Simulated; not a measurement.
# CHB (triplet): trial inputs and their diagnosis at distance B1–H3 = 2.209 Å

1 input is run for CHB (triplet) as typed; the log has to tell whether the result can be used and what must change.

The runs use an electronic-structure code, Gaussian basis; the settings change from run to run.

20 further runs of the same task are left out: 2 for a mislabelled method, 10 that didn't finish, 8 set aside as unsound or not needed.

## 1. The system

The geometry derives from a PBE0/def2-TZVP stationary point (not a proven minimum). One bond is set to the value named and the two fragments are kept rigid.

3 atoms, charge 0, spin multiplicity 3.

Atoms are counted from 1 here; the program's logs count them from 0.

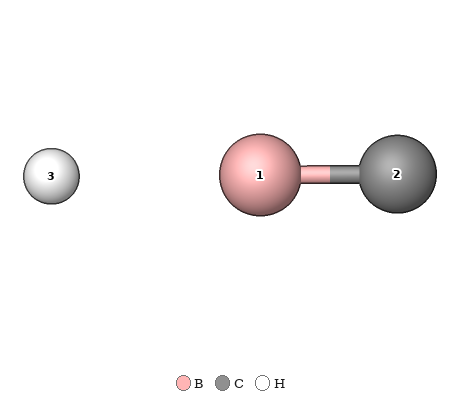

The structure; boron pink, carbon grey, hydrogen white; atoms are numbered from 1 in the order of the file.

## 2. Try 1

The input, in.yaml:

```yaml
crystal:
  periodic: [false, false, false]
  atoms:
    - {symbol: B, position_ang: [0.000000, 0.000000, -0.253360]}
    - {symbol: C, position_ang: [0.000000, 0.000000, -1.702279]}
    - {symbol: H, position_ang: [0.000000, 0.000000, 1.955640]}
basis:
  gaussian: {orbitals: 6-31G}
magnetization: {spin_polarized: false, initial_magnetization: 2}
correlation: {method: sc_nevpt2, electrons: outside_noble_gas}
output: {forces: true}
```

Launch:

```sh
$ dft run in.yaml --threads 1 --pin off --events-out ev --progress --plain --max-ram 2393MiB
```

The program printed:

```text
Error: this correlation method needs an active space: name one as the reference
```

It took 0.03 s on 1 thread of Arm Neoverse V2, shared host.

What is wrong: The run was refused. This method needs an active space and has none. Cure: add an active_space block.

## 3. How the runs ended

| try | level | ended | cause | time |
| --- | --- | --- | --- | --- |
| 1 | 'sc_nevpt2'/6-31G | refused | this method needs an active space and has none | 0.03 s |

1 refused.
